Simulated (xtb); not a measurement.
# Geometry relaxation, with input and output: SiH2OF2 (part 1 of 3)

The run: geometry relaxation of SiH2OF2. Method and program: GFN2-xTB (xtb 6.7.1).

The geometry comes from this level: PBE0-D4/def2-TZVP.

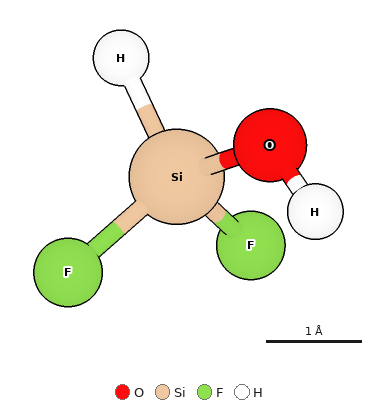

Figure 1. The structure as given in the input (ball-and-stick view, seen at a tilt). Bond lengths as drawn: F–Si 1.58 Å, H–O 0.96 Å, H–Si 1.46 Å and O–Si 1.61 Å.

Input file (struc.xyz)
```
6
start
O      0.02770     1.13790    -0.55640
Si     0.12140    -0.23620     0.28520
F      0.73180    -1.40510    -0.59240
F     -1.31550    -0.73970     0.72210
H     -0.47740     1.18300    -1.36950
H      0.95410    -0.00380     1.46490
```

Hardware: 1 thread of Intel Xeon (Granite Rapids), 16 GiB of memory available, shared host.

Command:
```bash
xtb struc.xyz -u 0 -o vtight > struc.out 2> xtb.err
```

Log
```
* xtb version 6.7.1
   ID    Z sym.   atoms
    1    8 O      1
    2   14 Si     2
    3    9 F      3, 4
    4    1 H      5, 6

           -------------------------------------------------
          |                Calculation Setup                |
           -------------------------------------------------

          program call               : xtb struc.xyz -u 0 -o vtight
          coordinate file            : struc.xyz
          omp threads                :                     1

           -------------------------------------------------
          |                 G F N 2 - x T B                 |
           -------------------------------------------------

      * Hamiltonian:
        H0-scaling (s, p, d)           1.850000    2.230000    2.230000
        zeta-weighting                 0.500000
      * Dispersion:
        s8                             2.700000
        a1                             0.520000
        a2                             5.000000
        s9                             5.000000
      * Repulsion:
        kExp                           1.500000    1.000000
        rExp                           1.000000
      * Coulomb:
        alpha                          2.000000
        third order                    shell-resolved
        anisotropic                    true
        a3                             3.000000
        a5                             4.000000
        cn-shift                       1.200000
        cn-exp                         4.000000
        max-rad                        5.000000

          ...................................................
          :                      SETUP                      :
          :.................................................:
          :  # basis functions                  24          :
          :  # atomic orbitals                  23          :
          :  # shells                           11          :
          :  # electrons                        26          :
          :  max. iterations                   250          :
          :  Hamiltonian                  GFN2-xTB          :
          :  restarted?                      false          :
          :  GBSA solvation                  false          :
          :  PC potential                    false          :
          :  electronic temp.          300.0000000     K    :
          :  accuracy                    1.0000000          :
          :  -> integral cutoff          0.2500000E+02      :
          :  -> integral neglect         0.1000000E-07      :
          :  -> SCF convergence          0.1000000E-05 Eh   :
          :  -> wf. convergence          0.1000000E-03 e    :
          :  Broyden damping             0.4000000          :
          :  net charge                          0          :
          :  unpaired electrons                  0          :
          ...................................................

 iter      E             dE          RMSdq      gap      omega  full diag
   1    -16.4838425 -0.164838E+02  0.754E+00    9.59       0.0  T
   2    -16.5254858 -0.416433E-01  0.384E+00    8.73       1.0  T
   3    -16.5288028 -0.331698E-02  0.145E+00    8.79       1.0  T
   4    -16.5299990 -0.119621E-02  0.644E-01    8.62       1.0  T
   5    -16.5289543  0.104465E-02  0.575E-01    8.80       1.0  T
   6    -16.5301504 -0.119603E-02  0.208E-01    8.72       1.0  T
   7    -16.5302707 -0.120310E-03  0.902E-02    8.70       1.0  T
   8    -16.5302993 -0.285997E-04  0.341E-03    8.69      12.0  T
   9    -16.5302993  0.325286E-08  0.222E-03    8.69      18.4  T
  10    -16.5302993  0.648903E-10  0.159E-03    8.69      25.7  T
  11    -16.5302993 -0.843744E-08  0.228E-04    8.69     178.8  T
  12    -16.5302993 -0.153562E-09  0.331E-05    8.69    1234.1  T

   *** convergence criteria satisfied after 12 iterations ***

         #    Occupation            Energy/Eh            Energy/eV
      -------------------------------------------------------------
         1        2.0000           -0.9003054             -24.4986
       ...           ...                  ...                  ...
         7        2.0000           -0.5407227             -14.7138
         8        2.0000           -0.5315474             -14.4641
         9        2.0000           -0.5218743             -14.2009
        10        2.0000           -0.5142786             -13.9942
        11        2.0000           -0.5056061             -13.7582
        12        2.0000           -0.4954978             -13.4832
        13        2.0000           -0.4720850             -12.8461 (HOMO)
        14                         -0.1528821              -4.1601 (LUMO)
        15                         -0.1480094              -4.0275
        16                         -0.1132674              -3.0822
        17                          0.0451108               1.2275
        18                          0.0456941               1.2434
       ...                                ...                  ...
        23                          0.9833100              26.7572
      -------------------------------------------------------------
                  HL-Gap            0.3192029 Eh            8.6860 eV
             Fermi-level           -0.3124836 Eh           -8.5031 eV

 SCC (total)                   0 d,  0 h,  0 min,  0.002 sec
 SCC setup                      ...        0 min,  0.000 sec (  1.967%)
 Dispersion                     ...        0 min,  0.000 sec (  0.651%)
 classical contributions        ...        0 min,  0.000 sec (  0.286%)
 integral evaluation            ...        0 min,  0.000 sec ( 17.448%)
 iterations                     ...        0 min,  0.001 sec ( 52.275%)
 molecular gradient             ...        0 min,  0.001 sec ( 25.744%)
 printout                       ...        0 min,  0.000 sec (  1.393%)

         :::::::::::::::::::::::::::::::::::::::::::::::::::::
         ::                     SUMMARY                     ::
         :::::::::::::::::::::::::::::::::::::::::::::::::::::
         :: total energy             -16.460355391010 Eh    ::
         :: gradient norm              0.033098773034 Eh/a0 ::
         :: HOMO-LUMO gap              8.685953929254 eV    ::
         ::.................................................::
         :: SCC energy               -16.530298948197 Eh    ::
         :: -> isotropic ES            0.060458913954 Eh    ::
         :: -> anisotropic ES         -0.000027909141 Eh    ::
         :: -> anisotropic XC         -0.002332146599 Eh    ::
         :: -> dispersion             -0.002395776349 Eh    ::
         :: repulsion energy           0.069943557187 Eh    ::
         :: add. restraining           0.000000000000 Eh    ::
         :: total charge               0.000000000000 e     ::
         :::::::::::::::::::::::::::::::::::::::::::::::::::::

      -----------------------------------------------------------
     |                   =====================                   |
     |                        A N C O P T                        |
     |                   =====================                   |
     |               Approximate Normal Coordinate               |
     |                Rational Function Optimizer                |
      -----------------------------------------------------------
      -----------------------------------------------------------
     |                   =====================                   |
     |                        A N C O P T                        |
     |                   =====================                   |
     |               Approximate Normal Coordinate               |
     |                Rational Function Optimizer                |
      -----------------------------------------------------------

          ...................................................
          :                      SETUP                      :
          :.................................................:
          :   optimization level         verytight          :
          :   max. optcycles                   200          :
          :   ANC micro-cycles                  20          :
          :   degrees of freedom                12          :
          :.................................................:
          :   RF solver                   davidson          :
          :   write xtbopt.log                true          :
          :   linear?                        false          :
          :   energy convergence         0.1000000E-06 Eh   :
          :   grad. convergence          0.2000000E-03 Eh/α :
          :   maxmium RF displ.          1.0000000          :
          :   Hlow (freq-cutoff)         0.1000000E-01      :
          :   Hmax (freq-cutoff)         5.0000000          :
          :   S6 in model hess.         20.0000000          :
          ...................................................

generating ANC from exact Hessian ...
Using Lindh-Hessian (1995)
 Shifting diagonal of input Hessian by    0.0000000000000000
 Lowest  eigenvalues of input Hessian
    0.000000    0.000000    0.000000    0.000000    0.000000    0.000000
    0.052633    0.065248    0.073041    0.090174    0.178421    0.269193
    0.279416    0.577431    1.025257    1.486642    2.021907    2.128107
 Highest eigenvalues
    0.279416    0.577431    1.025257    1.486642    2.021907    2.128107

........................................................................
.............................. CYCLE    1 ..............................
........................................................................

 iter      E             dE          RMSdq      gap      omega  full diag
   1    -16.5302993 -0.165303E+02  0.858E-06    8.69       0.0  T
   2    -16.5302993 -0.195399E-12  0.275E-06    8.69   14856.2  T
   3    -16.5302993 -0.284217E-13  0.167E-06    8.69   24510.0  T
     SCC iter.                  ...        0 min,  0.000 sec
     gradient                   ...        0 min,  0.001 sec
 * total energy  :   -16.4603554 Eh     change       -0.8775203E-12 Eh
   gradient norm :     0.0330988 Eh/α   predicted     0.0000000E+00 (-100.00%)
   displ. norm   :     0.0487249 α      lambda       -0.1090956E-02
   maximum displ.:     0.0272820 α      in ANC's #8, #1, #7, ...

........................................................................
.............................. CYCLE    2 ..............................
........................................................................

 iter      E             dE          RMSdq      gap      omega  full diag
   1    -16.5334115 -0.165334E+02  0.178E-01    8.71       0.0  T
   2    -16.5334205 -0.904341E-05  0.133E-01    8.71       1.0  T
   3    -16.5334217 -0.114483E-05  0.654E-02    8.72       1.0  T
   4    -16.5334211  0.529069E-06  0.209E-02    8.72       2.0  T
   5    -16.5334221 -0.992029E-06  0.667E-03    8.72       6.1  T
   6    -16.5334221 -0.574722E-08  0.172E-03    8.72      23.8  T
   7    -16.5334221 -0.654982E-09  0.129E-04    8.72     316.2  T
   8    -16.5334221 -0.153655E-10  0.519E-05    8.72     786.2  T
     SCC iter.                  ...        0 min,  0.001 sec
     gradient                   ...        0 min,  0.001 sec
 * total energy  :   -16.4611256 Eh     change       -0.7701897E-03 Eh
   gradient norm :     0.0171339 Eh/α   predicted    -0.5467735E-03 ( -29.01%)
   displ. norm   :     0.0499206 α      lambda       -0.4964227E-03
   maximum displ.:     0.0274825 α      in ANC's #4, #1, #8, ...

........................................................................
.............................. CYCLE    3 ..............................
........................................................................

 iter      E             dE          RMSdq      gap      omega  full diag
   1    -16.5347801 -0.165348E+02  0.211E-01    8.71       0.0  T
   2    -16.5347889 -0.873684E-05  0.139E-01    8.71       1.0  T
   3    -16.5347898 -0.967040E-06  0.567E-02    8.72       1.0  T
   4    -16.5347896  0.264342E-06  0.156E-02    8.72       2.6  T
   5    -16.5347902 -0.638369E-06  0.573E-03    8.72       7.1  T
   6    -16.5347902 -0.432232E-08  0.167E-03    8.72      24.5  T
   7    -16.5347902 -0.463295E-09  0.101E-04    8.72     404.6  T
   8    -16.5347902 -0.917666E-11  0.391E-05    8.72    1043.7  T
     SCC iter.                  ...        0 min,  0.001 sec
     gradient                   ...        0 min,  0.001 sec
 * total energy  :   -16.4614272 Eh     change       -0.3016446E-03 Eh
   gradient norm :     0.0059290 Eh/α   predicted    -0.2488290E-03 ( -17.51%)
   displ. norm   :     0.0338378 α      lambda       -0.1327753E-03
   maximum displ.:     0.0276210 α      in ANC's #5, #1, #4, ...

........................................................................
.............................. CYCLE    4 ..............................
........................................................................

 iter      E             dE          RMSdq      gap      omega  full diag
   1    -16.5343341 -0.165343E+02  0.148E-01    8.69       0.0  T
   2    -16.5343354 -0.130464E-05  0.921E-02    8.69       1.0  T
   3    -16.5343356 -0.180150E-06  0.193E-02    8.70       2.1  T
   4    -16.5343356 -0.243984E-07  0.382E-03    8.70      10.7  T
   5    -16.5343356 -0.379681E-07  0.198E-03    8.70      20.6  T
   6    -16.5343356 -0.110677E-08  0.856E-04    8.70      47.7  T
   7    -16.5343356 -0.226194E-09  0.640E-05    8.70     637.4  T
     SCC iter.                  ...        0 min,  0.000 sec
     gradient                   ...        0 min,  0.001 sec
 * total energy  :   -16.4615185 Eh     change       -0.9132009E-04 Eh
   gradient norm :     0.0028098 Eh/α   predicted    -0.6646420E-04 ( -27.22%)
   displ. norm   :     0.0279605 α      lambda       -0.5609723E-04
   maximum displ.:     0.0249070 α      in ANC's #5, #1, #4, ...

........................................................................
.............................. CYCLE    5 ..............................
........................................................................

 iter      E             dE          RMSdq      gap      omega  full diag
   1    -16.5337887 -0.165338E+02  0.116E-01    8.66       0.0  T
   2    -16.5337890 -0.219397E-06  0.732E-02    8.67       1.0  T
   3    -16.5337891 -0.882367E-07  0.606E-03    8.67       6.7  T
   4    -16.5337891 -0.695877E-08  0.161E-03    8.67      25.3  T
   5    -16.5337891 -0.387445E-09  0.660E-04    8.67      61.9  T
   6    -16.5337891 -0.209027E-09  0.337E-04    8.67     121.0  T
     SCC iter.                  ...        0 min,  0.000 sec
     gradient                   ...        0 min,  0.001 sec
 * total energy  :   -16.4615540 Eh     change       -0.3548017E-04 Eh
   gradient norm :     0.0018945 Eh/α   predicted    -0.2807182E-04 ( -20.88%)
   displ. norm   :     0.0282900 α      lambda       -0.1774515E-04
   maximum displ.:     0.0181027 α      in ANC's #5, #4, #1, ...

........................................................................
.............................. CYCLE    6 ..............................
........................................................................

 iter      E             dE          RMSdq      gap      omega  full diag
   1    -16.5336542 -0.165337E+02  0.104E-01    8.65       0.0  T
   2    -16.5336543 -0.146005E-06  0.674E-02    8.65       1.0  T
   3    -16.5336544 -0.575594E-07  0.350E-03    8.66      11.7  T
   4    -16.5336544 -0.173978E-07  0.212E-03    8.66      19.3  T
   5    -16.5336544 -0.583900E-08  0.792E-04    8.66      51.6  T
   6    -16.5336544 -0.644285E-10  0.142E-04    8.66     288.0  T
     SCC iter.                  ...        0 min,  0.000 sec
     gradient                   ...        0 min,  0.001 sec
 * total energy  :   -16.4615699 Eh     change       -0.1585465E-04 Eh
   gradient norm :     0.0013158 Eh/α   predicted    -0.8874760E-05 ( -44.02%)
   displ. norm   :     0.0165504 α      lambda       -0.7364033E-05
   maximum displ.:     0.0124333 α      in ANC's #4, #1, #7, ...

........................................................................
.............................. CYCLE    7 ..............................
........................................................................
```

Time and hardware: the xtb run behind this (6 atoms in its input) took 0.04 s (wall time) on one thread of Intel Xeon 6975P-C (Granite Rapids). The machine was shared with other jobs, which can slow a run.
